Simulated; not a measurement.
**C3H5F: density, localisation and related maps**

Input file:

```
crystal:
  periodic: [false, false, false]
  atoms:
    - {symbol: H, position_ang: [-1.339852, -0.963286, -0.098277]}
    - {symbol: C, position_ang: [1.022812, -0.012771, -0.971534]}
    - {symbol: C, position_ang: [0.346136, 0.313093, 0.115144]}
    - {symbol: F, position_ang: [0.845909, 1.244099, 0.950998]}
    - {symbol: C, position_ang: [-0.953367, -0.213466, 0.590401]}
    - {symbol: H, position_ang: [1.970423, 0.456330, -1.199054]}
    - {symbol: H, position_ang: [0.629732, -0.758315, -1.647615]}
    - {symbol: H, position_ang: [-0.840702, -0.663297, 1.580577]}
    - {symbol: H, position_ang: [-1.681190, 0.597610, 0.679363]}
basis:
  gaussian: {orbitals: def2-TZVPP}
hamiltonian: {xc: pbe0, dispersion: d4}
output: {orbitals: {seedname: orbitals}}
```

Command:

```sh
dft run in.yaml --threads 2 --pin off --events-out ev --progress --plain --max-ram 4352MiB
```

The product side of a reaction path; geometry: PBE0-D4/def2-TZVP.

Level of theory: RKS PBE0-D4/def2-TZVPP.

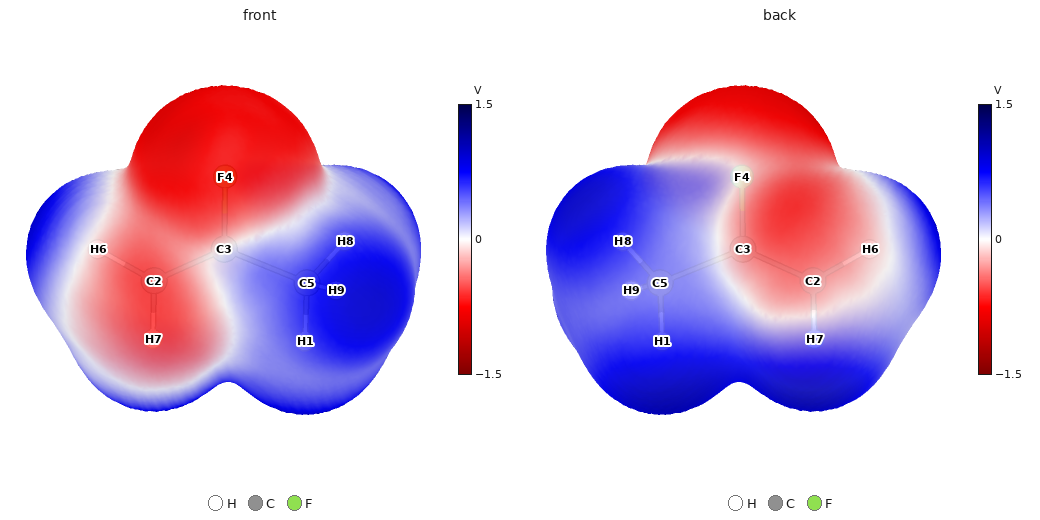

Figure 1. The electrostatic potential painted on the density surface at 0.002 e/bohr³, seen from the front and from behind; the colour scale runs from red (negative) to blue (positive).

Describe the electrostatic potential map.

The most negative region (about −0.9 V) lies over F4, the most positive (about +1.1 V) over H1 and H7.

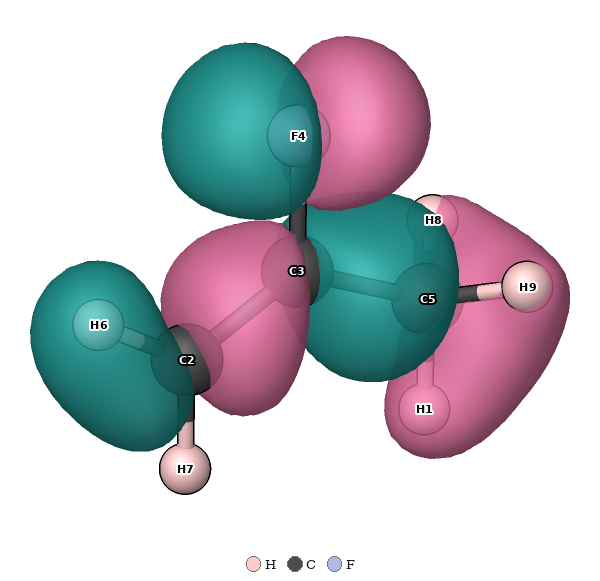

Figure 2. The HOMO−1 at ±0.1 Å⁻³ᐟ² (teal and pink are the two phases), seen at a tilt.

Describe this orbital and give its energy.

Its weight (Hirshfeld) is mainly on F4 (about 40 %), C5 (about 20 %), C3 (about 20 %) and C2 (about 10 %). Its energy is −10.41 eV.

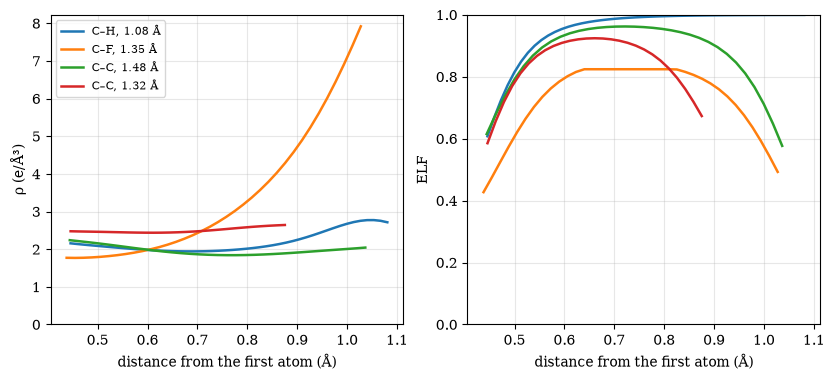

Figure 3. Electron density and ELF along straight lines between neighbouring atoms. The curves leave out the atomic cores.

What can be read from the curves?

C–H (1.08 Å): ρ at the midpoint is about 2 e/Å³; the ELF climbs to about 1 towards the hydrogen, as it does in any bond to H: an ordinary covalent bond to hydrogen.
C–F (1.35 Å): the density is about 2.3 e/Å³ at the midpoint, with its minimum of 1.8 e/Å³ about 0.5 Å from C; the ELF peaks at about 0.80 between the atoms (a shared but strongly polarised pair).
C–C (1.48 Å): ρ at the midpoint is about 1.8 e/Å³; the ELF peaks at about 0.95 between the atoms (localised, covalent bonding).
C–C (1.32 Å): the density is about 2.4 e/Å³ at the midpoint; the ELF peaks at about 0.90 between the atoms: a multiple bond.

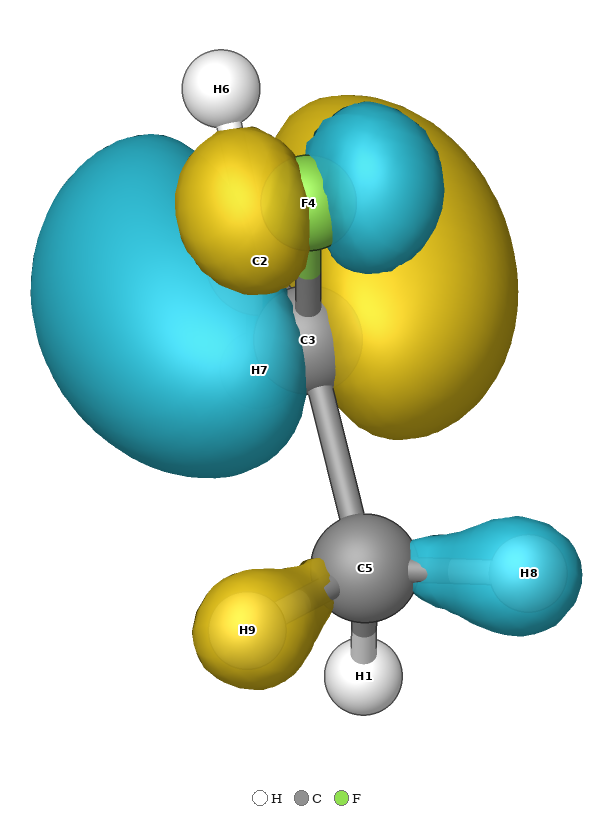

Figure 4. The HOMO at ±0.15 Å⁻³ᐟ² (yellow and cyan are the two phases), seen at an oblique angle.

What is the character of this orbital?

It lies mainly on C2 (about 45 %), C3 (about 30 %) and F4 (about 10 %); π-bonding across C2–C3. Its energy is −7.33 eV.

The PBE0-D4/def2-TZVPP run behind this (9 atoms in its input) needed 2.2 s of wall time on 2 threads of Intel Xeon Platinum 8488C. The host was shared with other jobs. The program was a development build.
